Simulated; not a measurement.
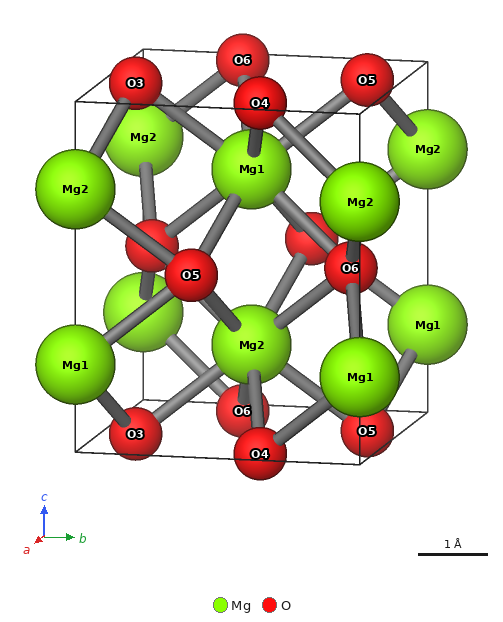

The starting structure (ball-and-stick view of the cell 2 times as large as that of the calculation, set on its symmetry axes, seen slightly off an axis; atoms are numbered from 1 in the order of the input). Near neighbours in the crystal (not all of them lie inside the picture): Mg has 8 O at 2.14 Å; O has 4 Mg at 2.14 Å and 1 O at 1.46 Å.

Geometry relaxation of MgO$_{2}$ (part 1 of 2)

- system: MgO$_{2}$ (6 atoms in the cell)
- method: DFT, PBE, plane waves, PAW, no spin polarisation

The structure was built on a prototype by a generator; it need not be a known phase. Figures and captions count atoms from 1; the log counts them from 0 in places.

### What the program printed
```
Engine: dft, x86_64-unknown-linux-gnu
Pseudopotentials: kind: paw
Pseudopotential: Mg, paw, valence charge 10, recommended cutoff 420 eV (normal), Mg.paw
Pseudopotential: O, paw, valence charge 6, recommended cutoff 420 eV (normal), O.paw
Functional definition: PBE
  parameter kappa = 0.804
  parameter beta = 0.06672455060314922
  exchange = pbe_x(kappa = kappa, mu = beta*pi^2/3)
  correlation = pbe_c(beta = beta)
Crystal: 6 atoms, lattice volume = 47.193 Å³
Basis set: ecut = 420 eV, 913 PW (Γ), exchange–correlation on 54×54×54 points (8 copies of the dense FFT grid, shifted against one another)
Bands: 28, of which v1, the nominal top of the filled ones, is band 22 counted from 1 (21 counted from 0)
Symmetry: 16 space group operations
Space group: I4/mcm (ITA 140), of the structure as read, at distance tolerance 3.6e-5 Å
k-points: 13 of 64
Non-local potential: Mg, projectors of the file, l = 0: 3, l = 1: 2, l = 2: 1
Non-local potential: O, projectors of the file, l = 0: 2, l = 1: 2, l = 2: 1
PAW form: soft (Blöchl's): semilocal exchange-correlation on the pseudo side does not see the compensation charge
PAW one-centre angular grid: Mg, 110 points (default); XC on 64 Gauss nodes
PAW one-centre angular grid: O, 110 points (default); XC on 64 Gauss nodes
Initial density: superposition of atomic densities (neutral atoms: chi_scale 0, normalization atom), corrected by the library's trained network
Initial wavefunctions: pseudopotential atomic-orbital guess
Functional: x = pbe(κ = 0.804, μ = 0.2195149727645171), c = pbe(β = 0.06672455060314922)
SCF iter   1: F=—  HF=-6115.776762 eV  |F-HF|=—  |Δ(HF+E_count)|=         —  Δρ=7.32e-3  dr2=1.80e-2  ethr=1.77e-3  ⟨swp⟩=4.6  Hψ=1386  notcnv=0  defer=50
preconditioner: auto → none  [insulator: Δε(μ)=3.159 eV  Ē_g=16.767 eV  n_scr=14 (ndim 8)  ℏωp=28.6 eV  f_vac=0.000  ε∞_Penn≈3.9]
SCF iter   2: F=—  HF=-6115.774155 eV  |F-HF|=—  |Δ(HF+E_count)|=   2.61e-3  Δρ=3.22e-3  dr2=1.49e-3  ethr=4.09e-5  ⟨swp⟩=2.3  Hψ=664  notcnv=0  defer=52
SCF iter   3: F=—  HF=-6115.774529 eV  |F-HF|=—  |Δ(HF+E_count)|=   3.74e-4  Δρ=1.48e-3  dr2=2.87e-4  ethr=3.39e-6  ⟨swp⟩=2.0  Hψ=506  notcnv=0  defer=52
SCF iter   4: F=—  HF=-6115.774851 eV  |F-HF|=—  |Δ(HF+E_count)|=   3.22e-4  Δρ=3.43e-4  dr2=1.55e-5  ethr=6.52e-7  ⟨swp⟩=2.2  Hψ=515  notcnv=0  defer=52
SCF iter   5: F=—  HF=-6115.774882 eV  |F-HF|=—  |Δ(HF+E_count)|=   3.18e-5  Δρ=4.75e-5  dr2=2.77e-7  ethr=3.52e-8  ⟨swp⟩=2.2  Hψ=546  notcnv=0  defer=22
SCF iter   6: F=-6115.774883 eV  HF=-6115.774883 eV  |F-HF|=3.54e-10  |Δ(HF+E_count)|=   6.68e-7  Δρ=3.69e-6  dr2=2.88e-9  ethr=2.27e-10  ⟨swp⟩=13.1  Hψ=2749  notcnv=0
SCF 1 converged in 6 iterations: F = -6115.774883 eV  dr2 = 2.88e-9
  greatest PAW one-centre occupation: 1.000 electrons in one spin orbital (limit 2), on the Mg atom at site 1 (counted from 0), in its partial waves of l = 0
relax step   1: F+E_penalty+E_count = -6115.77488314 eV  Δ(F+E_penalty+E_count) = +0.000e0 eV  max|allowed force component| = 1.274e-1 eV/Å  Δτ_max = 0.0000 Å  P = +23.672 GPa  Ω = 47.193 Å³  fix = [volume]  reactions: volume +23.672 GPa  (6 SCF iters, dr2 threshold 1.00e-7 eV, accepted)
Basis set: ecut = 420 eV, 929 PW (Γ), exchange–correlation on 54×54×54 points (8 copies of the dense FFT grid, shifted against one another)
Initial density: handed on by an earlier stage of this run
Initial wavefunctions: those handed on with the density
iter 1 solved again at ethr=4.29e-7 eV; its pass at ethr=3.10e-3 eV (dr2=1.89e-4 eV) is discarded
SCF iter   1: F=—  HF=-6115.776603 eV  |F-HF|=—  |Δ(HF+E_count)|=         —  Δρ=9.62e-4  dr2=1.88e-4  ethr=4.29e-7  ⟨swp⟩=2.0  Hψ=1552  notcnv=0  defer=52
preconditioner: auto → none  [insulator: Δε(μ)=3.132 eV  Ē_g=16.784 eV  n_scr=14 (ndim 8)  ℏωp=28.6 eV  f_vac=0.000  ε∞_Penn≈3.9]
SCF iter   2: F=—  HF=-6115.776571 eV  |F-HF|=—  |Δ(HF+E_count)|=   3.12e-5  Δρ=3.42e-4  dr2=1.61e-5  ethr=4.27e-7  ⟨swp⟩=2.0  Hψ=544  notcnv=0  defer=52
SCF iter   3: F=—  HF=-6115.776573 eV  |F-HF|=—  |Δ(HF+E_count)|=   2.10e-6  Δρ=1.64e-4  dr2=2.50e-6  ethr=3.67e-8  ⟨swp⟩=2.0  Hψ=471  notcnv=0  defer=52
SCF iter   4: F=-6115.776575 eV  HF=-6115.776575 eV  |F-HF|=8.92e-8  |Δ(HF+E_count)|=   1.68e-6  Δρ=2.83e-5  dr2=6.82e-8  ethr=1.36e-9  ⟨swp⟩=12.8  Hψ=2780  notcnv=0
SCF 2 converged in 4 iterations: F = -6115.776575 eV  dr2 = 6.82e-8
relax step   2: F+E_penalty+E_count = -6115.77657523 eV  Δ(F+E_penalty+E_count) = -1.692e-3 eV  max|allowed force component| = 7.296e-2 eV/Å  Δτ_max = 0.0005 Å  P = +23.362 GPa  Ω = 47.193 Å³  energy of the carried Pulay correction = -4.904e-17 eV  fix = [volume]  reactions: volume +23.362 GPa  (4 SCF iters, dr2 threshold 6.00e-7 eV, accepted)
iter 1 solved again at ethr=1.90e-7 eV; its pass at ethr=3.10e-3 eV (dr2=8.38e-5 eV) is discarded
SCF iter   1: F=—  HF=-6115.777010 eV  |F-HF|=—  |Δ(HF+E_count)|=         —  Δρ=9.91e-4  dr2=8.43e-5  ethr=1.90e-7  ⟨swp⟩=2.3  Hψ=1523  notcnv=0  defer=20
preconditioner: auto → none  [insulator: Δε(μ)=3.104 eV  Ē_g=16.771 eV  n_scr=14 (ndim 8)  ℏωp=28.6 eV  f_vac=0.000  ε∞_Penn≈3.9]
SCF iter   2: F=—  HF=-6115.777017 eV  |F-HF|=—  |Δ(HF+E_count)|=   6.51e-6  Δρ=4.22e-4  dr2=1.32e-5  ethr=1.90e-7  ⟨swp⟩=2.0  Hψ=484  notcnv=0  defer=23
SCF iter   3: F=—  HF=-6115.777019 eV  |F-HF|=—  |Δ(HF+E_count)|=   2.40e-6  Δρ=1.86e-4  dr2=2.19e-6  ethr=3.00e-8  ⟨swp⟩=2.0  Hψ=477  notcnv=0  defer=21
SCF iter   4: F=-6115.777020 eV  HF=-6115.777020 eV  |F-HF|=6.03e-9  |Δ(HF+E_count)|=   8.58e-7  Δρ=1.08e-5  dr2=9.28e-9  ethr=7.56e-10  ⟨swp⟩=9.9  Hψ=2656  notcnv=0
SCF 3 converged in 4 iterations: F = -6115.777020 eV  dr2 = 9.28e-9
relax step   3: F+E_penalty+E_count = -6115.77702019 eV  Δ(F+E_penalty+E_count) = -4.450e-4 eV  max|allowed force component| = 2.435e-2 eV/Å  Δτ_max = 0.0016 Å  P = +23.287 GPa  Ω = 47.193 Å³  energy of the carried Pulay correction = -4.904e-17 eV  fix = [volume]  reactions: volume +23.287 GPa  (4 SCF iters, dr2 threshold 3.33e-7 eV, accepted)
iter 1 solved again at ethr=4.76e-8 eV; its pass at ethr=3.10e-3 eV (dr2=2.10e-5 eV) is discarded
SCF iter   1: F=—  HF=-6115.777066 eV  |F-HF|=—  |Δ(HF+E_count)|=         —  Δρ=4.98e-4  dr2=2.11e-5  ethr=4.76e-8  ⟨swp⟩=2.4  Hψ=1525  notcnv=0  defer=19
preconditioner: auto → none  [insulator: Δε(μ)=3.089 eV  Ē_g=16.765 eV  n_scr=14 (ndim 8)  ℏωp=28.6 eV  f_vac=0.000  ε∞_Penn≈3.9]
SCF iter   2: F=—  HF=-6115.777076 eV  |F-HF|=—  |Δ(HF+E_count)|=   9.91e-6  Δρ=2.13e-4  dr2=3.32e-6  ethr=4.76e-8  ⟨swp⟩=2.0  Hψ=484  notcnv=0  defer=19
SCF iter   3: F=—  HF=-6115.777077 eV  |F-HF|=—  |Δ(HF+E_count)|=   7.02e-7  Δρ=9.40e-5  dr2=5.53e-7  ethr=7.54e-9  ⟨swp⟩=2.0  Hψ=476  notcnv=0  defer=19
SCF iter   4: F=-6115.777077 eV  HF=-6115.777077 eV  |F-HF|=1.54e-9  |Δ(HF+E_count)|=   2.41e-7  Δρ=5.41e-6  dr2=2.44e-9  ethr=8.42e-11  ⟨swp⟩=9.2  Hψ=2626  notcnv=0
SCF 4 converged in 4 iterations: F = -6115.777077 eV  dr2 = 2.44e-9
relax step   4: F+E_penalty+E_count = -6115.77707730 eV  Δ(F+E_penalty+E_count) = -5.711e-5 eV  max|allowed force component| = 3.996e-4 eV/Å  Δτ_max = 0.0008 Å  P = +23.251 GPa  Ω = 47.193 Å³  energy of the carried Pulay correction = -4.904e-17 eV  fix = [volume]  reactions: volume +23.251 GPa  (4 SCF iters, dr2 threshold 3.70e-8 eV, accepted)
Initial wavefunctions: pseudopotential atomic-orbital guess (no wavefunctions were taken with the density)
iter 1 solved again at ethr=2.95e-8 eV; its pass at ethr=3.10e-3 eV (dr2=1.30e-5 eV) is discarded
SCF iter   1: F=—  HF=-6115.776944 eV  |F-HF|=—  |Δ(HF+E_count)|=         —  Δρ=7.17e-5  dr2=9.59e-8  ethr=2.95e-8  ⟨swp⟩=3.1  Hψ=2379  notcnv=0  defer=52
preconditioner: auto → none  [insulator: Δε(μ)=3.090 eV  Ē_g=16.767 eV  n_scr=14 (ndim 8)  ℏωp=28.6 eV  f_vac=0.000  ε∞_Penn≈3.9]
SCF iter   2: F=—  HF=-6115.776962 eV  |F-HF|=—  |Δ(HF+E_count)|=   1.85e-5  Δρ=3.58e-5  dr2=2.27e-8  ethr=2.18e-10  ⟨swp⟩=2.0  Hψ=583  notcnv=0  defer=47
SCF iter   3: F=-6115.776965 eV  HF=-6115.776965 eV  |F-HF|=7.33e-10  |Δ(HF+E_count)|=   3.39e-6  Δρ=8.30e-7  dr2=1.07e-10  ethr=1.00e-12  ⟨swp⟩=10.2  Hψ=2488  notcnv=0
SCF 5 converged in 3 iterations: F = -6115.776965 eV  dr2 = 1.07e-10
relax step   5: F+E_penalty+E_count = -6115.77696545 eV  Δ(F+E_penalty+E_count) = +1.118e-4 eV  max|allowed force component| = 5.879e-4 eV/Å  Δτ_max = 0.0000 Å  P = +23.247 GPa  Ω = 47.193 Å³  fix = [volume]  reactions: volume +23.247 GPa  stress off target by 1.42e-1 GPa on what of the cell is left free  SCF on the basis re-selected at this cell (its energy is not comparable with the rows above)  (3 SCF iters)
basis re-selected at this cell: Δ(F+E_penalty+E_count) = +1.118e-4 eV, ΔP = -0.004 GPa vs the last step (what re-selecting the basis moved, of the pressure what is left beyond the Pulay correction that the steps carried, after the strain that the cell walked since its last selection, with what the two solves' SCF thresholds leave and, on support functions, any second-order correction that the steps lacked; it is no measure of the basis error at this ecutwfc). This SCF's stress stands 1.42e-1 GPa from its target on what of the cell is left free (relax.cell.stress_tol is 1.00e-1 GPa) and its largest allowed force component is 5.88e-4 eV/Å (relax.f_tol is 1.00e-2 eV/Å): not within both, so this SCF does not close the relaxation
iter 1 solved again at ethr=1.44e-9 eV; its pass at ethr=3.10e-3 eV (dr2=6.34e-7 eV) is discarded
SCF iter   1: F=—  HF=-6115.776941 eV  |F-HF|=—  |Δ(HF+E_count)|=         —  Δρ=8.76e-5  dr2=7.49e-7  ethr=1.44e-9  ⟨swp⟩=2.6  Hψ=1555  notcnv=0  defer=19
SCF iter   2: F=—  HF=-6115.776952 eV  |F-HF|=—  |Δ(HF+E_count)|=   1.05e-5  Δρ=3.86e-5  dr2=1.10e-7  ethr=1.44e-9  ⟨swp⟩=2.0  Hψ=443  notcnv=0  defer=19
SCF iter   3: F=-6115.776952 eV  HF=-6115.776952 eV  |F-HF|=1.06e-9  |Δ(HF+E_count)|=   5.29e-8  Δρ=8.14e-6  dr2=9.52e-9  ethr=1.15e-10  ⟨swp⟩=9.8  Hψ=2278  notcnv=0
SCF 6 converged in 3 iterations: F = -6115.776952 eV  dr2 = 9.52e-9
relax step   6: F+E_penalty+E_count = -6115.77695157 eV  Δ(F+E_penalty+E_count) = +1.389e-5 eV  max|allowed force component| = 8.366e-5 eV/Å  Δτ_max = 0.0001 Å  P = +23.262 GPa  Ω = 47.193 Å³  energy of the carried Pulay correction = -2.333e-5 eV  fix = [volume]  reactions: volume +23.262 GPa  (3 SCF iters, dr2 threshold 5.06e-8 eV, accepted)
iter 1 solved again at ethr=3.00e-8 eV; its pass at ethr=3.10e-3 eV (dr2=1.32e-5 eV) is discarded
SCF iter   1: F=—  HF=-6115.776942 eV  |F-HF|=—  |Δ(HF+E_count)|=         —  Δρ=8.20e-6  dr2=9.91e-9  ethr=3.00e-8  ⟨swp⟩=3.2  Hψ=2371  notcnv=0  defer=52
preconditioner: auto → none  [insulator: Δε(μ)=3.088 eV  Ē_g=16.766 eV  n_scr=14 (ndim 8)  ℏωp=28.6 eV  f_vac=0.000  ε∞_Penn≈3.9]
SCF iter   2: F=—  HF=-6115.776952 eV  |F-HF|=—  |Δ(HF+E_count)|=   9.55e-6  Δρ=3.84e-6  dr2=1.31e-9  ethr=2.25e-11  ⟨swp⟩=2.2  Hψ=634  notcnv=0  defer=47
SCF iter   3: F=—  HF=-6115.776952 eV  |F-HF|=—  |Δ(HF+E_count)|=  6.71e-10  Δρ=1.85e-6  dr2=2.73e-10  ethr=1.00e-12  ⟨swp⟩=11.5  Hψ=2305  notcnv=0
SCF iter   4: F=-6115.776952 eV  HF=-6115.776952 eV  |F-HF|=9.09e-13  |Δ(HF+E_count)|=  3.30e-10  Δρ=8.68e-8  dr2=1.10e-12  ethr=1.00e-12  ⟨swp⟩=5.9  Hψ=1545  notcnv=0
SCF 7 converged in 4 iterations: F = -6115.776952 eV  dr2 = 1.10e-12
relax step   7: F+E_penalty+E_count = -6115.77695157 eV  Δ(F+E_penalty+E_count) = -3.112e-9 eV  max|allowed force component| = 1.236e-5 eV/Å  Δτ_max = 0.0000 Å  P = +23.261 GPa  Ω = 47.193 Å³  fix = [volume]  reactions: volume +23.261 GPa  stress off target by 3.61e-3 GPa on what of the cell is left free  SCF on the basis re-selected at this cell (its energy is not comparable with the rows above)  (4 SCF iters)
```

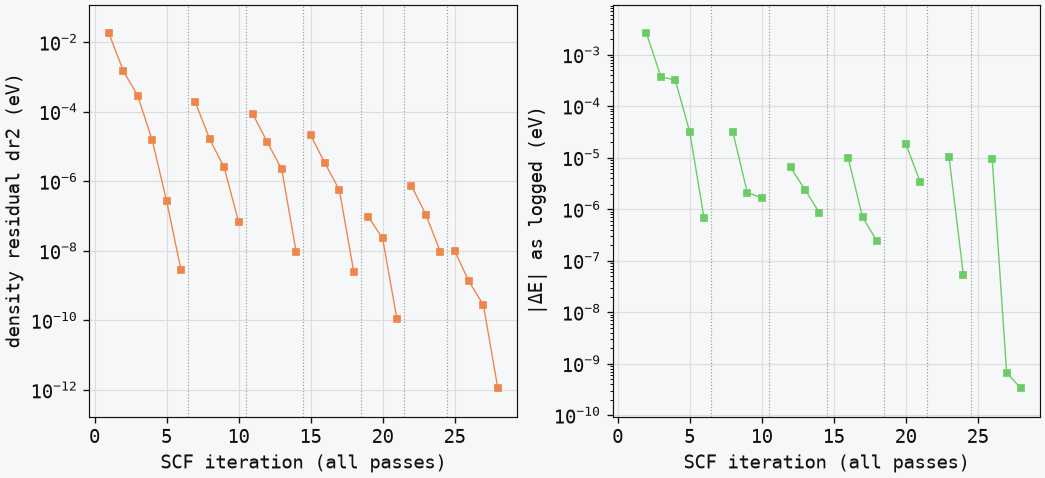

Convergence of the self-consistent field: density residual dr2 and size of the energy change against the SCF iteration. The dotted lines part the SCF passes of the relaxation: geometry steps, rejected trials and re-solves on a re-selected basis. The 7 passes take 3 to 6 iterations each, 28 in all.

Time and hardware: the PBE fixed-volume relaxation behind this (6 atoms in its input) needed 10 s on one thread of AMD EPYC 7R43 (Zen 3), with a peak memory of 0.35 GiB. The command was `dft run input.yaml --threads 1 --pin off --max-ram 2560MiB --backend cpu --events-out ev --progress --plain --runs-dir out`. The host was shared, and the program was a development build.
